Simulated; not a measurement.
A series of calculations on H3CCl

Part 1: Relaxation

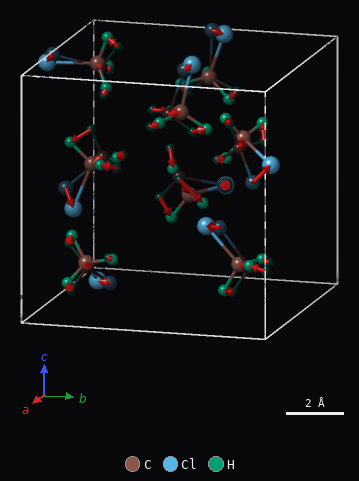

A relaxation of an amorphous cell of composition H3CCl. The starting structure is drawn faded, the final one solid; red arrows show the displacements, at their true length.

Style: ball-and-stick. Shown: the cell of the calculation (origin shifted), slightly off an axis.

The cell holds 8 CH3Cl. The run prepares the start of a later molecular dynamics calculation, from a guessed geometry.

Method: DFT PBE-D3(BJ), scalar-relativistic, plane waves, PAW. (plane-wave cutoff 420 eV; k-point mesh 1 × 1 × 1; occupations fermi dirac; smearing width 0.05 eV; no spin polarisation; atoms relaxed in a fixed cell; force threshold 0.3 eV/Å; at most 15 steps)

Describe the change and its energy.

Answer. After 7 geometry steps the energy has fallen by 31.6 meV per atom. The largest force component goes from 0.44 to 0.11 eV/Å. The forces were under the threshold at step 1 (counted from 0), but the run went on from there. The largest move is that of an H atom, 1.23 Å along [−1 2 −2]. Largest moves by element: H 1.23 Å, Cl 0.95 Å, C 0.76 Å. The cell stays as it was. Among the contacts that change: C–Cl 1.777 → 1.795 Å, C–H 1.088 → 1.095 Å.

Limits of the set-up: the program's low-accuracy preset was used.

Part 2: Dynamics

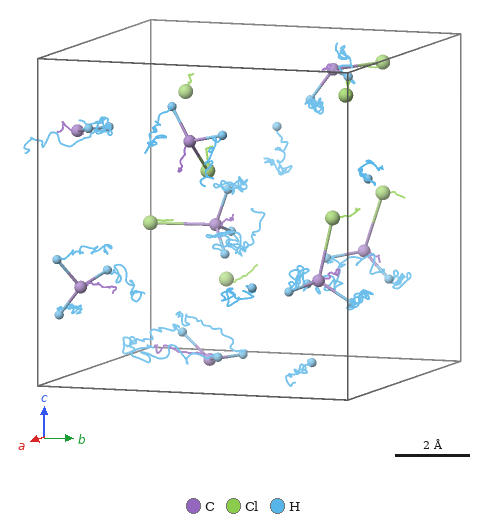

First-principles dynamics of a periodic cell with 8 CH3Cl at 0.911 g/cm³, 130 fs long. Lines trace each atom's path, in the colour of its element; spheres stand at the starting positions. Seen slightly off an axis in the simulation cell.

All numbers below come from an electronic-structure code, DFT PBE-D3(BJ), scalar-relativistic, plane waves, PAW. Run with plane-wave cutoff 420 eV; k-point mesh 1 × 1 × 1; Fermi-Dirac smearing 0.05 eV; low-accuracy preset; Langevin thermostat (NVT); set temperature 1000 K; time step 0.5 fs; friction 0.02 per fs.

**What do the traces tell about the motion?**

In the second half of the run the atoms are, in the root-mean-square, this far from where they began (common drift taken out): H 1.16 Å, C 0.75 Å, Cl 0.65 Å. The heavy atoms stay within a fraction of a molecule's size of their starting places; so short a run doesn't tell a liquid from a solid. Over the second half the temperature averages 916 K (spread ±87 K). The potential energy in the second half lies on average 80.3 meV per atom above the first frame.

Limits of the set-up: the program's low-accuracy preset was used.

Part 3: Dynamics

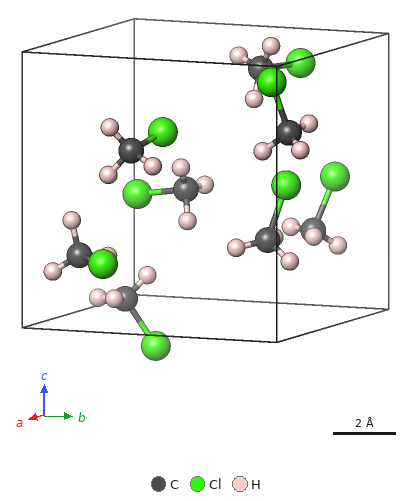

Starting frame of a dynamics run of a periodic cell with 8 CH3Cl at 0.911 g/cm³. It starts from the last geometry of an earlier run, with fresh velocities. Style: ball-and-stick. Shown: the simulation cell, slightly off an axis.

The calculation used DFT PBE-D3(BJ), scalar-relativistic, plane waves, PAW.

The input:
```yaml
accuracy: low
crystal:
  lattice:
    - [9.028715, 0.0, 0.0]
    - [0.0, 9.028715, 0.0]
    - [0.0, 0.0, 9.028715]
  atoms:
    - { symbol: C, position: [0.12789089, 0.75954317, 0.28848272] }
    - { symbol: Cl, position: [0.06977427, 0.81889496, 0.47977545] }
    - { symbol: H, position: [0.03924013, 0.81723588, 0.22641913] }
    - { symbol: H, position: [0.24064143, 0.81078327, 0.28255642] }
    - { symbol: H, position: [0.07492845, 0.6481478, 0.28935353] }
    - { symbol: C, position: [0.46448958, 0.40743481, 0.45910097] }
    - { symbol: Cl, position: [0.45097662, 0.21101986, 0.43035479] }
    - { symbol: H, position: [0.54639843, 0.42412616, 0.5486825] }
    - { symbol: H, position: [0.52955785, 0.44236522, 0.35416913] }
    - { symbol: H, position: [0.34658262, 0.42942171, 0.46251841] }
    - { symbol: C, position: [0.98281114, 0.42085161, 0.66229775] }
    - { symbol: Cl, position: [0.79002541, 0.46035346, 0.70864574] }
    - { symbol: H, position: [1.0384838, 0.36139124, 0.75024437] }
    - { symbol: H, position: [0.99765115, 0.33788587, 0.57206435] }
    - { symbol: H, position: [1.0292937, 0.52602825, 0.61703153] }
    - { symbol: C, position: [0.87034147, 0.16792268, 0.2563668] }
    - { symbol: Cl, position: [0.99946644, 0.31754074, 0.24796333] }
    - { symbol: H, position: [0.8792041, 0.1416663, 0.3827511] }
    - { symbol: H, position: [0.76130699, 0.23228133, 0.24426823] }
    - { symbol: H, position: [0.88271339, 0.06937147, 0.19401477] }
    - { symbol: C, position: [0.83549083, -0.02412306, 0.73879921] }
    - { symbol: Cl, position: [0.90108873, -0.06321332, 0.92786753] }
    - { symbol: H, position: [0.72020918, 0.00326594, 0.75985283] }
    - { symbol: H, position: [0.90404762, 0.05050039, 0.68818819] }
    - { symbol: H, position: [0.830218, -0.12999395, 0.66592513] }
    - { symbol: C, position: [0.39565687, 0.13851618, 0.03990293] }
    - { symbol: Cl, position: [0.35251221, 0.23992588, -0.13054743] }
    - { symbol: H, position: [0.34927099, 0.01176508, 0.03198718] }
    - { symbol: H, position: [0.51554904, 0.1484566, 0.05545267] }
    - { symbol: H, position: [0.32355992, 0.19383765, 0.11998943] }
    - { symbol: C, position: [0.45171257, 0.69623921, 0.91096397] }
    - { symbol: Cl, position: [0.25427017, 0.76478145, 0.91087241] }
    - { symbol: H, position: [0.51319706, 0.69646368, 0.80804557] }
    - { symbol: H, position: [0.50855941, 0.76119102, 1.00274177] }
    - { symbol: H, position: [0.40383613, 0.5879509, 0.94601924] }
    - { symbol: C, position: [0.55256809, 0.76715097, 0.30498513] }
    - { symbol: Cl, position: [0.52011583, 0.82566669, 0.50295635] }
    - { symbol: H, position: [0.59637704, 0.87347333, 0.23836984] }
    - { symbol: H, position: [0.62970706, 0.67797062, 0.2813084] }
    - { symbol: H, position: [0.43934011, 0.74374003, 0.30006098] }
basis:
  ecutwfc: 420.0
kpoints:
  mp_grid: { grid: [1, 1, 1] }
hamiltonian:
  xc: pbe
  dispersion: d3bj
scf:
  occupations: { method: fermi_dirac, width: 0.05 }
  lower_state_search: "off"
  max_iter: 62
md:
  timestep: 0.5
  n_steps: 200
  ensemble: nvt_langevin
  temperature: 1000.0
  initial_velocities: maxwell_boltzmann
  seed: 237061
  friction: 0.5
```

Command:
```bash
dft run input.yaml --threads 1 --pin off --max-ram 3072MiB --backend cpu --events-out ev --progress --plain --runs-dir out
```

Question: Predict how the run goes.

Answer: Over the second half the temperature averages 984 K (spread ±115 K). The potential energy in the second half lies on average 5.7 meV per atom above the first frame. In the second half of the run the atoms are, in the root-mean-square, this far from where they began (common drift taken out): H 0.46 Å, C 0.17 Å, Cl 0.16 Å. The heavy atoms stay within a fraction of a molecule's size of their starting places; so short a run doesn't tell a liquid from a solid. The friction is so strong that the slow modes are overdamped, and the motion no longer resembles free dynamics.

Along the run (each row but the first and the last is the mean over the interval that it begins):

| time (fs) | potential energy (meV/atom) | T (K) |
| --- | --- | --- |
| 0.0 | 0.0 | 975 |
| 12.5 | 6.4 | 1049 |
| 25.0 | -8.1 | 1008 |
| 37.5 | -9.8 | 976 |
| 50.0 | 6.2 | 1016 |
| 62.5 | 5.4 | 956 |
| 75.0 | 7.7 | 962 |
| 87.5 | 4.4 | 1008 |
| 100.0 | -16.9 | 840 |

The paths of the atoms:

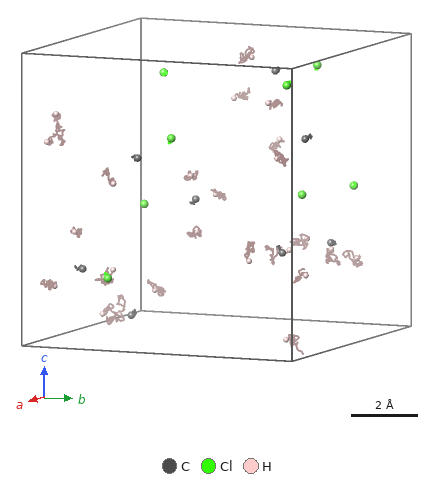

Limits of the set-up: the program's low-accuracy preset was used.

Wall times with 40 atoms in the input: PBE-D3(BJ) relaxation, 40 s; PBE-D3(BJ) dynamics run (2 runs), 14 to 17 min each. They ran on one thread of Arm Neoverse V1. Each time covers all that its run computed. The hosts were shared with other jobs. The program was a development build.
